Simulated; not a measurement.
# C2HF2O (SMILES [O-]/C(F)=C/F) (charge −1): what the fields show

The calculation's input:

```
basis:
  gaussian:
    orbitals: def2-TZVPD
crystal:
  periodic: [false, false, false]
  atoms:
    - {symbol: C, position_ang: [-1.611405, -2.074042, -0.490584]}
    - {symbol: C, position_ang: [-1.435573, -2.225290, 0.858096]}
    - {symbol: F, position_ang: [-1.963163, -0.712989, -0.829304]}
    - {symbol: F, position_ang: [-1.590116, -1.160673, 1.751692]}
    - {symbol: O, position_ang: [-1.527841, -2.858811, -1.439548]}
    - {symbol: H, position_ang: [-1.167675, -3.162083, 1.341911]}
total_charge: -1
hamiltonian:
  xc: pbe0
output: {forces: true, orbitals: {seedname: orbitals}}
```

Launched as:

```sh
dft run input.yaml --threads 2 --pin off --max-ram 4350MiB --events-out events.jsonl --progress --plain --runs-dir runs
```

Geometry: r2SCAN-D4/def2-SVPD.

These are results of isolated molecule in a Gaussian basis; Kohn-Sham density functional theory, functional PBE0, not measurements.

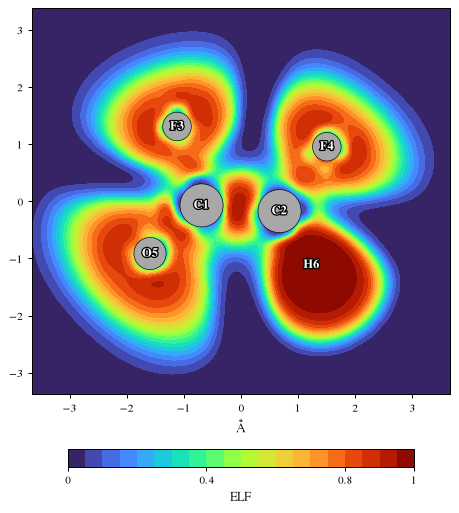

Figure 1. Electron localisation function on the molecular plane. Grey discs cover the atomic cores.

Q: What does the map show?

A: The section cuts through C, F, O and H sites.
C–O (1.23 Å): the ELF peaks at about 0.85 between the atoms, as expected for a short, strongly polar bond.
C–C (1.37 Å): the ELF peaks at about 0.95 between the atoms (localised, covalent bonding).
C–F (1.40 Å): the ELF peaks at about 0.80 between the atoms, as expected for a shared but strongly polarised pair.
C–H (1.09 Å): the ELF climbs to about 1 towards the hydrogen, as it does in any bond to H: an ordinary covalent bond to hydrogen.
C–F (1.45 Å): the ELF peaks at about 0.80 between the atoms; a shared but strongly polarised pair.
The ELF also peaks beside O5, F4 and F3, away from the bonds: lone-pair regions.

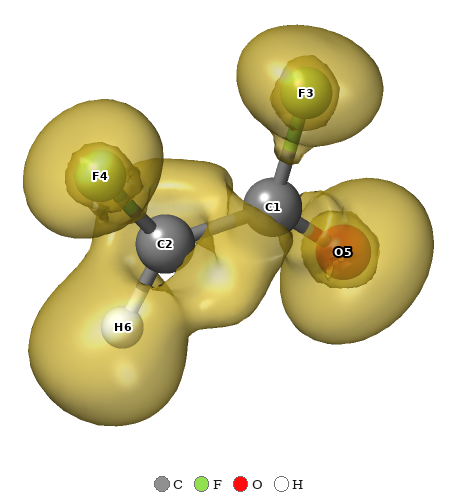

Figure 2. Isosurface of the ELF at 0.75 (yellow), seen at a tilt. Only the valence region is drawn (cores and ρ < 0.01 e/Å³ removed).

Q: Describe the localisation domains.

A: At this value the surface marks out one region around a hydrogen nucleus, two regions on F in which the atom's valence shell and bonds are merged and one region on O in which the atom's valence shell and bonds are merged.

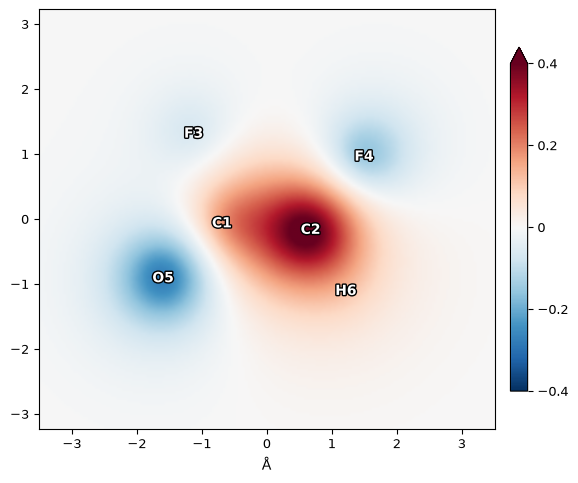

Figure 3. The HOMO on a plane 0.8 Å above the molecular plane (values in Å⁻³ᐟ²; the overall sign is arbitrary).

Q: Describe this orbital and give its energy.

A: By Hirshfeld shares it lies mainly on C2 (about 45 %), O5 (about 25 %), C1 (about 15 %) and F4 (about 10 %); it changes sign across the molecular plane (π type); π-bonding across C1–C2; π-antibonding (a node) across C1–O5. Its energy is −0.10 eV.

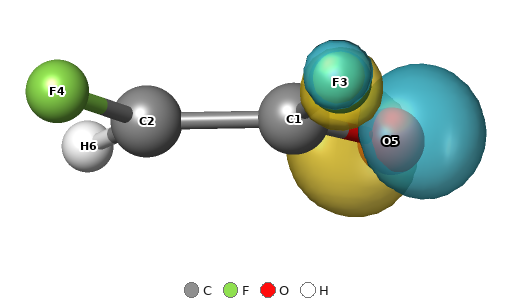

Figure 4. The HOMO−1 at ±0.3 Å⁻³ᐟ² (yellow and cyan are the two phases), seen from one side.

Q: Describe this orbital and give its energy.

A: By Hirshfeld shares it lies mainly on O5 (about 70 %), F3 (about 10 %) and C1 (about 10 %); it is symmetric in the molecular plane (an in-plane orbital: σ, lone-pair or in-plane π type); largely a lone pair of O5. Its energy is −2.59 eV.

Run time: the run behind this (6 atoms in its input) took 3.9 s on 2 threads of Arm Neoverse V1. The host was shared with other jobs. The program was a development build.
